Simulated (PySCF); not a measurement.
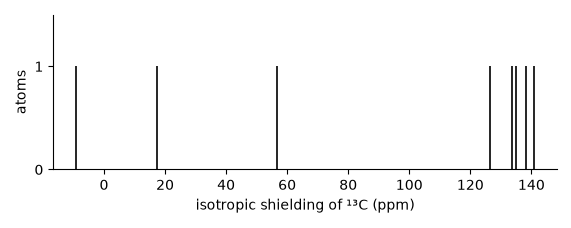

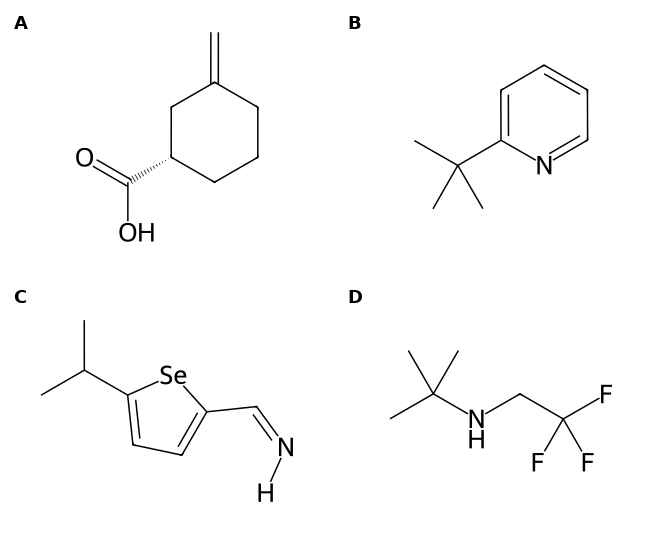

The sticks are computed shieldings of one of the molecules, for one fixed geometry (PBE0-D3(BJ)/def2-SVP) without averaging over rotations. Low shielding means a high chemical shift. Method: GIAO WP04/pcSseg-1 NMR shielding, non-relativistic, gas phase (PySCF 2.14.0).

**Which molecule gives this pattern?**

A, `C=C1CCC[C@H](C(=O)O)C1`. Its 8 C atoms give lines at −9.2, 17.5, 56.8, 126.3, 133.8, 134.8, 138.2, 140.8 ppm.

Timing: 4 timed runs behind this (WP04/pcSseg-1 NMR shielding; inputs of 21 to 23 atoms) took 44 to 72 s of wall time each, on one thread (processor not recorded).
